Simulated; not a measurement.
**What other settings do to the phonons of NbGa2 (built on the sites of a database entry of NbB2)**

Wanted: the effect of changed and faulty phonon settings on NbGa2 (built on the sites of a database entry of NbB2).

Program: an electronic-structure code. Level of theory: DFT PBE+D3(BJ), scalar-relativistic, plane waves, PAW. Results are calculated unless marked as measured.

The structure was built from a prototype and need not be the compound's stable phase.

### Step 1. Set-up

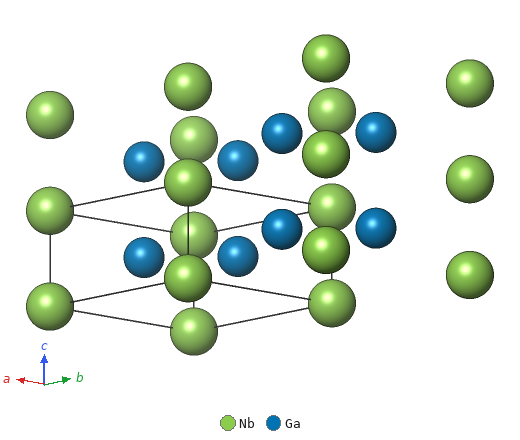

The starting structure, seen from a free direction (niobium green, gallium blue). 1×2×2 cells are drawn. Some periodic images of atoms are drawn too.

Structure file:

```cif
data_structure
_symmetry_space_group_name_H-M 'P6/mmm'
_symmetry_Int_Tables_number 191
_cell_length_a 4.4348
_cell_length_b 4.4348
_cell_length_c 2.7611
_cell_angle_alpha 90.000
_cell_angle_beta 90.000
_cell_angle_gamma 120.000
_cell_volume 47.03
loop_
_atom_site_label
_atom_site_type_symbol
_atom_site_symmetry_multiplicity
_atom_site_Wyckoff_symbol
_atom_site_fract_x
_atom_site_fract_y
_atom_site_fract_z
_atom_site_occupancy
Nb1 Nb 1 a 0.00000 0.00000 0.00000 1
Ga1 Ga 2 d 0.33333 0.66667 0.50000 1
```

### Step 2. Linear response at the zone centre

The cell comes from relaxations at this level that are not shown. The zone centre comes first: it holds the modes that light can see, as far as symmetry allows. No field response is asked, since the mesh shows no gap.

File input.yaml:

```yaml
crystal:
  lattice:
    - [4.4348098941, 0.0, 0.0]
    - [-2.2174049471, 3.8406580293, 0.0]
    - [0.0, 0.0, 2.7610517941]
  atoms:
    - { symbol: Nb, position: [0.0, 0.0, 0.0] }
    - { symbol: Ga, position: [0.3333333333, 0.6666666667, 0.5] }
    - { symbol: Ga, position: [0.6666666667, 0.3333333333, 0.5] }
kpoints:
  mp_grid: { grid: [12, 12, 16] }
hamiltonian:
  xc: pbe
  dispersion: d3bj
scf:
  occupations: { method: methfessel_paxton, width: 0.2 }
output:
  eigenvalues: true
phonons:
  method: dfpt
```

Command:

```console
dft run input.yaml --threads 8 --pin off --max-ram 14336MiB --backend cpu --events-out ev --progress --plain --runs-dir out
```

Numbers of over 12 decimals in the logs are rounded to 6 here.

The log of the run:

```text
zone centre: on kpoints.mp_grid the ground state, and the responses unless they are solved on pairs of k-points, stand on 387 of the mesh's 2304 k-points, reduced under 4 symmetry operations, with k and −k counted as one. Each operation leaves every solved displacement unchanged or reverses it
Engine: dft, aarch64-unknown-linux-gnu
Pseudopotentials: kind: paw
Pseudopotential: Nb, paw, valence charge 13, recommended cutoff 420 eV (normal), Nb.paw
Pseudopotential: Ga, paw, valence charge 13, recommended cutoff 420 eV (normal), Ga.paw
Functional definition: PBE
  parameter kappa = 0.804
  parameter beta = 0.066725
  exchange = pbe_x(kappa = kappa, mu = beta*pi^2/3)
  correlation = pbe_c(beta = beta)
Crystal: 3 atoms, lattice volume = 47.028 Å³
Basis set: ecut = 420 eV, 939 PW (Γ), exchange–correlation on 60×60×40 points (8 copies of the dense FFT grid, shifted against one another)
Bands: 24, of which v1, the nominal top of the filled ones, is band 20 counted from 1 (19 counted from 0)
Symmetry: 24 space group operations
k-points: 387 of 2304 (irreducible under 4 space group operations, time reversal used)
Non-local potential: Nb, projectors of the file, l = 0: 3, l = 1: 2, l = 2: 2, l = 3: 1
Non-local potential: Ga, projectors of the file, l = 0: 2, l = 1: 2, l = 2: 3, l = 3: 1
PAW form: soft (Blöchl's): semilocal exchange-correlation on the pseudo side does not see the compensation charge
PAW one-centre angular grid: Nb, 590 points (default); XC on 64 Gauss nodes
PAW one-centre angular grid: Ga, 590 points (default); XC on 64 Gauss nodes
Initial density: superposition of atomic densities (neutral atoms: chi_scale 0, normalization atom), corrected by the library's trained network
Initial wavefunctions: pseudopotential atomic-orbital guess
Functional: x = pbe(κ = 0.804, μ = 0.219515), c = pbe(β = 0.066725)
SCF iter   1: F=—  HF=-12120.169184 eV  |F-HF|=—  |Δ(HF+E_count)|=         —  Δρ=8.68e-3  dr2=4.72e-2  ethr=1.77e-3  ⟨swp⟩=5.1  Hψ=36672  notcnv=0
preconditioner: auto → none  [metal: Δε(μ)=0.014 eV  Ē_g=16.864 eV  σ=0.200 eV  W_gap=0.06  n_scr=8 (ndim 8)  ℏωp=32.9 eV  f_vac=0.000  D(μ)=1.25/eV (n_scr^D=6)  sad-step TF]
SCF iter   2: F=—  HF=-12120.160953 eV  |F-HF|=—  |Δ(HF+E_count)|=   8.23e-3  S|Δr|=    0.00e0  Δρ=5.13e-3  dr2=1.87e-2  ethr=1.21e-4  ⟨swp⟩=1.0  Hψ=12384  notcnv=0
SCF iter   3: F=—  HF=-12120.156362 eV  |F-HF|=—  |Δ(HF+E_count)|=   4.59e-3  S|Δr|=    0.00e0  Δρ=1.19e-3  dr2=3.83e-4  ethr=4.79e-5  ⟨swp⟩=2.4  Hψ=16579  notcnv=0  defer=1
SCF iter   4: F=—  HF=-12120.155987 eV  |F-HF|=—  |Δ(HF+E_count)|=   3.74e-4  S|Δr|=    0.00e0  Δρ=4.64e-4  dr2=4.51e-5  ethr=9.82e-7  ⟨swp⟩=2.0  Hψ=15259  notcnv=0  defer=1
SCF iter   5: F=—  HF=-12120.155970 eV  |F-HF|=—  |Δ(HF+E_count)|=   1.73e-5  S|Δr|=    0.00e0  Δρ=1.05e-4  dr2=2.63e-6  ethr=1.16e-7  ⟨swp⟩=2.0  Hψ=14231  notcnv=0  defer=1
SCF iter   6: F=—  HF=-12120.155972 eV  |F-HF|=—  |Δ(HF+E_count)|=   2.51e-6  S|Δr|=    0.00e0  Δρ=1.85e-5  dr2=6.37e-8  ethr=6.75e-9  ⟨swp⟩=3.0  Hψ=17024  notcnv=0
SCF iter   7: F=—  HF=-12120.155972 eV  |F-HF|=—  |Δ(HF+E_count)|=   4.80e-8  S|Δr|=    0.00e0  Δρ=1.50e-6  dr2=3.83e-10  ethr=1.63e-10  ⟨swp⟩=2.6  Hψ=15685  notcnv=0
SCF iter   8: F=-12120.155972 eV  HF=-12120.155972 eV  |F-HF|=0.00e0  |Δ(HF+E_count)|=  2.15e-10  S|Δr|=    0.00e0  Δρ=1.29e-7  dr2=3.32e-12  ethr=1.00e-12  ⟨swp⟩=4.3  Hψ=44278  notcnv=0
SCF 1 converged in 8 iterations: F = -12120.155972 eV  dr2 = 3.32e-12
  greatest PAW one-centre occupation: 0.998 electrons in one spin orbital (limit 2), on the Nb atom at site 0 (counted from 0), in its partial waves of l = 0
DFPT response loops at Γ: preconditioner auto → Kerker (q_TF=auto, 2.644 Å⁻¹) (partly filled bands, converged f_vac=0.000); β = 1.00, the filter's whole step (`scf.mixing.beta` (0.50) is not read by the response loops under this deck's `scf.mixing.preconditioner`; to damp them name `kerker` or `kerker_dos`, under which they read `scf.mixing.beta`, and type it under 1.00, their step now; both keys bind the ground state too); Broyden in place of MSR1
SCF converged after 8 iterations
Stability not checked: this state was not tested for a lower state beside it, because cold or Methfessel-Paxton smearing, or corrected tetrahedra, fill the levels in a way that the test cannot read (fill_not_monotonic; see scf.lower_state_search)
Free energy (F): -12120.155972 eV
Harris-Foulkes:  -12120.155972 eV  (|F-HF|=0.00e0)
Internal energy: -12120.159324 eV  (E = F + TS)
E sigma→0 (E₀):  -12120.156810 eV
Entropy (-TS):   0.003352 eV (1.117 meV/atom)
Fermi energy:    15.350584 eV
Step filling:    the computed levels leave a gap of 0.0000 eV = 0.0 smearing widths at the electron count; against every level under it full and every level over it empty, smearing changes F+E_penalty+E_count by +1.130 meV and its σ→0 estimate by +0.292 meV
--- Per-component energies (eV) ---
  E_band       = -36.984854
  E_kinetic    = 629.782051
  E_local      = -3917.339954  (includes V_loc(G=0)·N_el)
  E_nonlocal   = 968.479970
  E_hartree    = 1770.712553
  E_xc         = -315.848035
  E_vxc        = -331.972599  (∫ρ·V_xc dr)
  E_paw        = -7049.743689  (= ΣΔE_a)
  E_vpaw       = -927.359086  (= ΣTr[D̂ρ^β])
  E_aug_tail   = -0.000254  (compensation charges beyond the density's cutoff)
  E_ewald      = -4204.681622
  E_disp       = -1.520343  (pairwise vdW)
  E_smearing   = 0.003352  (= −TS)
  E_closure    = -0.000000  (closes the sum)
  Σ components = -12120.155972   (vs F -12120.155972, Δ=0.00e0)
--- Band table (eV; the first three rows and the last of 387) ---
  k-point 0: bands = [... 16 lower, 11.4003, 12.9188, 13.0190, 17.0636, 17.0636, 18.2252, 18.2252, 20.6496]
  k-point 1: bands = [... 16 lower, 11.4790, 13.0741, 13.0859, 16.6040, 16.6040, 18.6784, 18.6784, 20.5990]
  k-point 2: bands = [... 16 lower, 11.7132, 13.2880, 13.4979, 15.8397, 15.8397, 19.4414, 19.4414, 20.2036]
  k-point 386: bands = [... 16 lower, 11.7211, 12.7384, 13.4411, 16.2208, 16.5285, 16.9509, 18.3027, 18.4466]
--- Phonons (Γ-DFPT): 4 representative perturbations + reference, on 387 of 2304 k-points (Σ response iterations 12) ---
  k mesh reduced under 4 symmetry operations, with k and −k counted as one. Each operation leaves every solved displacement unchanged or reverses it
  ASR residual: 5.532e-5 → 0.000e0 eV/Å²; symmetrization residual: 6.029e-6 eV/Å²
  pairwise dispersion correction: d3bj (s6 = 1.0, s8 = 0.7875, a1 = 0.4289, a2_bohr = 4.4407), with the weights of each atom's references fixed at the reference crystal's, and the forces and stress that the weights' published response gives there kept as a pressure on the atom's counted neighbours (hamiltonian.dispersion)
  ASR residual per site (eV/Å²): 5.53e-5 2.41e-5 2.41e-5
  Γ frequencies (cm⁻¹): 0.00 0.00 0.00 83.13 133.72 164.52 164.52 226.07 226.07
  non-analytic LO–TO correction: not included (Born effective charges unavailable; polar crystals: no LO–TO splitting at Γ)
```

Run time: 54 s. Hardware: 8 threads of Arm Neoverse N1, shared host; peak memory 1.7 GiB; 6.3 min of CPU time.

Numbers from this step:

| Item | Value |
| --- | --- |
| volume per atom | 15.68 Å³ |
| gap on the k-mesh | 0 eV |
| sum-rule residual before enforcement | 5.53e-5 eV/Å² |
| point group | 6/mmm |
| highest optical mode at the zone centre (no LO-TO term) | 226.1 cm⁻¹ |
| lowest optical zone-centre mode | 83.13 cm⁻¹ |

Patterns of degenerate modes are one choice out of their space. The modes at Γ (shares of kinetic energy by element, %):

| mode | frequency (cm⁻¹) | symmetry | Nb % | Ga % |
| --- | --- | --- | --- | --- |
| 1 | 0.0 | acoustic | 40 | 60 |
| 2 | 0.0 | acoustic | 40 | 60 |
| 3 | 0.0 | acoustic | 40 | 60 |
| 4 | 83.1 | B1g | 0 | 100 |
| 5 | 133.7 | A2u | 60 | 40 |
| 6 | 164.5 | E1u | 60 | 40 |
| 7 | 164.5 | E1u | 60 | 40 |
| 8 | 226.1 | E2g | 0 | 100 |
| 9 | 226.1 | E2g | 0 | 100 |

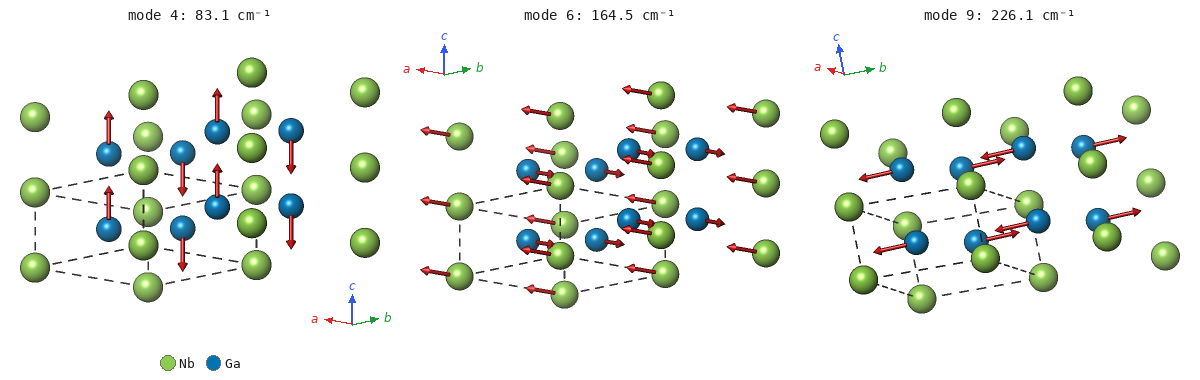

Displacement patterns of modes 4, 6 and 9 at Γ; arrows are exaggerated. 1×2×2 cells are drawn. Some periodic images of atoms are drawn too.

Before it was imposed, the acoustic sum rule was missed by 5.5e-5 eV/Å². Small misses are needed for a sound result but don't prove that mesh and cutoff are converged. The lowest optical mode is real, 83.1 cm⁻¹.

### Step 3. Response at finite wavevector

Stability and thermal properties need the whole zone. Linear response on a 3×3×4 q mesh gives force constants as far as a supercell of that size would.

Edit input.yaml of step 2 so:

```diff
@@ -20 +20,9 @@
   method: dfpt
+  qmesh: [3, 3, 4]
+  temperatures: { t_max: 1000, t_step: 50 }
+  qpath:
+    path:
+      - [[0.0, 0.0, 0.0], [0.5, 0.0, 0.0], [0.33333333, 0.33333333, 0.0], [0.0, 0.0, 0.0], [0.0, 0.0, 0.5], [0.5, 0.0, 0.5], [0.33333333, 0.33333333, 0.5], [0.0, 0.0, 0.5]]
+      - [[0.5, 0.0, 0.5], [0.5, 0.0, 0.0]]
+      - [[0.33333333, 0.33333333, 0.5], [0.33333333, 0.33333333, 0.0]]
+    npoints: 10
```

The log of the run:

```text
[...]
Crystal: 3 atoms, lattice volume = 47.028 Å³
Basis set: ecut = 420 eV, 939 PW (Γ), exchange–correlation on 60×60×40 points (8 copies of the dense FFT grid, shifted against one another)
Bands: 24, of which v1, the nominal top of the filled ones, is band 20 counted from 1 (19 counted from 0)
Symmetry: 24 space group operations
k-points: 171 of 2304
[...]
SCF iter   1: F=—  HF=-12120.169180 eV  |F-HF|=—  |Δ(HF+E_count)|=         —  Δρ=8.68e-3  dr2=4.72e-2  ethr=1.77e-3  ⟨swp⟩=5.0  Hψ=16256  notcnv=0
[...]
SCF iter   8: F=-12120.155972 eV  HF=-12120.155972 eV  |F-HF|=0.00e0  |Δ(HF+E_count)|=  1.36e-10  S|Δr|=    0.00e0  Δρ=1.25e-7  dr2=2.88e-12  ethr=1.00e-12  ⟨swp⟩=4.4  Hψ=19121  notcnv=0
SCF 1 converged in 8 iterations: F = -12120.155972 eV  dr2 = 2.88e-12
[...]
phonons: the bands overlap, so this run is a metal and interpolates without the dipole-dipole term. If the crystal is really an insulator or semiconductor, its LO-TO splitting is missing
NSCF: frozen V_eff on 171 k-points
[...]
DFPT response loops at q = (0, 0, 0) (fractional): preconditioner auto → Kerker (q_TF=auto, 2.644 Å⁻¹) (partly filled bands, converged f_vac=0.000); β = 1.00, the filter's whole step (`scf.mixing.beta` (0.50) is not read by the response loops under this deck's `scf.mixing.preconditioner`; to damp them name `kerker` or `kerker_dos`, under which they read `scf.mixing.beta`, and type it under 1.00, their step now; both keys bind the ground state too); Broyden in place of MSR1
[...]
SCF converged after 8 iterations
[...]
Free energy (F): -12120.155972 eV
[...]
Internal energy: -12120.159324 eV  (E = F + TS)
E sigma→0 (E₀):  -12120.156810 eV
Entropy (-TS):   0.003352 eV (1.117 meV/atom)
Fermi energy:    15.350584 eV
[...]
--- Band table (eV; the first three rows and the last of 171) ---
  k-point 0: bands = [... 16 lower, 11.4003, 12.9188, 13.0190, 17.0636, 17.0636, 18.2252, 18.2252, 20.6496]
  k-point 1: bands = [... 16 lower, 11.4790, 13.0741, 13.0859, 16.6040, 16.6040, 18.6784, 18.6784, 20.5990]
  k-point 2: bands = [... 16 lower, 11.7132, 13.2880, 13.4979, 15.8397, 15.8397, 19.4414, 19.4414, 20.2036]
  k-point 170: bands = [... 16 lower, 12.3595, 12.3595, 13.9147, 16.1686, 16.9237, 16.9237, 17.4695, 17.4695]
--- Phonons (Γ-DFPT): 4 representative perturbations + reference (Σ response iterations 12) ---
  ASR residual: 3.895e-5 → 0.000e0 eV/Å²; symmetrization residual: 6.253e-6 eV/Å²
[...]
ASR residual per site (eV/Å²): 3.90e-5 2.48e-5 2.48e-5
  Γ frequencies (cm⁻¹): 0.00 0.00 0.00 83.13 133.72 164.52 164.52 226.07 226.07
--- Phonons (arbitrary-q DFPT): 9 irreducible q on the 3×3×4 mesh ---
  q = [0.0000, 0.0000, 0.0000] (star 1, of the zone-centre solve; hermiticity 1.58e-6, symmetrization 2.64e-10): 0.00 0.00 0.00 83.13 133.72 164.52 164.52 226.07 226.07
  q = [0.0000, 0.0000, 0.2500] (star 2, 4 solved perturbations in 1984 linear systems a pass and spin channel, the states on 688 of 2304 k-point pairs; hermiticity 9.07e-7, symmetrization 8.14e-10): 93.53 93.53 112.44 143.98 164.91 164.91 202.40 218.43 218.43
[...]
q = [0.0000, 0.3333, 0.0000] (star 6, 6 solved perturbations on 702 of 2304 k-point pairs; hermiticity 1.77e-6, symmetrization 2.49e-10): 43.49 75.47 87.01 118.83 127.73 137.83 139.77 224.28 243.62
[...]
sum rule: each row above includes the acoustic sum rule's correction from the zone centre's row sums; it moved no ω² by more than (0.34 cm⁻¹)²
  mesh force constants: q→R imaginary residual 0.00e0; ASR residual 3.895e-5 → 0.000e0 eV/Å²; symmetrization residual 1.776e-14 eV/Å²
  interpolated dispersion: 93 rows × 9 modes
  density of states and harmonic sums: on the 18×18×24 q-mesh, interpolated from the force constants of a 3×3×4 supercell (no non-analytic term)
  largest difference from the sums on the solved wave vectors: F 2.01e-2 eV, S 2.73e-5 and C_V 7.15e-6 eV/K
  zero-point energy: 0.087276 eV/cell   skipped modes (ω ≤ 0): 3   left out of the sums: 4.29e-5 of the cell's modes: C_V's classical limit lies that fraction below 3 k_B per atom; for a crystal, a wire or a layer, F and S can be off by more, and a phonons.interpolated_qmesh denser along its periods is the remedy for the sampling
```

Wall time 14 min (8 threads); peak memory 3.7 GiB; 1.8 h of CPU time.

This step gave:

```
sum-rule residual before enforcement                    : 3.90e-5 eV/Å²
lowest frequency on the path                            : 0 cm⁻¹
highest frequency on the path or at a solved wavevector : 270.6 cm⁻¹
mean frequency                                          : 156.4 cm⁻¹
Debye temperature (second moment)                       : 309 K
logarithmic mean frequency                              : 145.2 cm⁻¹
lowest mode on the q mesh (acoustic modes at Γ apart)   : 43.49 cm⁻¹
zero-point energy per atom                              : 29.09 meV
heat capacity at 300 K                                  : 23.68 J/(mol atoms K)
vibrational entropy at 300 K                            : 34.62 J/(mol atoms K)
```

Frequencies (cm⁻¹) solved at each irreducible wavevector; negative means imaginary. Frequencies by wavevector, by row:

| q in reciprocal lattice units | star | mode 1 | mode 2 | mode 3 | mode 4 | mode 5 | mode 6 | mode 7 | mode 8 | mode 9 |
| --- | --- | --- | --- | --- | --- | --- | --- | --- | --- | --- |
| 0 0 0 | 1 | 0 | 0 | 0 | 83.1 | 133.7 | 164.5 | 164.5 | 226.1 | 226.1 |
| 0 0 0.25 | 2 | 93.5 | 93.5 | 112.4 | 144 | 164.9 | 164.9 | 202.4 | 218.4 | 218.4 |
| 0 0 -0.5 | 1 | 130.6 | 130.6 | 142.7 | 186.6 | 189.3 | 189.3 | 221.4 | 221.4 | 222 |
| 0 0.3333 0 | 6 | 43.5 | 75.5 | 87 | 118.8 | 127.7 | 137.8 | 139.8 | 224.3 | 243.6 |
| 0 0.3333 0.25 | 12 | 86.8 | 89.3 | 120.9 | 131.8 | 144.4 | 179.1 | 196.6 | 225.6 | 236.3 |
| 0 0.3333 -0.5 | 6 | 102.7 | 112.1 | 145.1 | 159.4 | 160.5 | 204.7 | 225.9 | 231.5 | 250.4 |
| 0.3333 0.3333 0 | 2 | 70.3 | 89.1 | 89.1 | 129.2 | 129.2 | 135.6 | 204.7 | 204.7 | 229.6 |
| 0.3333 0.3333 0.25 | 4 | 93.1 | 95.9 | 95.9 | 156.5 | 156.5 | 191.6 | 202.7 | 202.7 | 238.8 |
| 0.3333 0.3333 -0.5 | 2 | 94 | 94 | 106.6 | 184.2 | 184.2 | 206.5 | 213.2 | 213.2 | 270.6 |

Symmetry leaves 9 wavevectors to solve. The lowest mode among them, the acoustic zeros apart, lies at q = (0, 0.333, 0) and is real, 43.5 cm⁻¹.

(Continued in part 2 of 2.)

[Logs are printed without paths, hosts, clocks, repeated set-up lines and the standing remarks that a program may print on its own settings, such as how far it seeks lower states.]

[Hosts, paths, dates, database ids (printed as entryN), source tags and the programs' standing remarks are cut or masked in the printed files.]
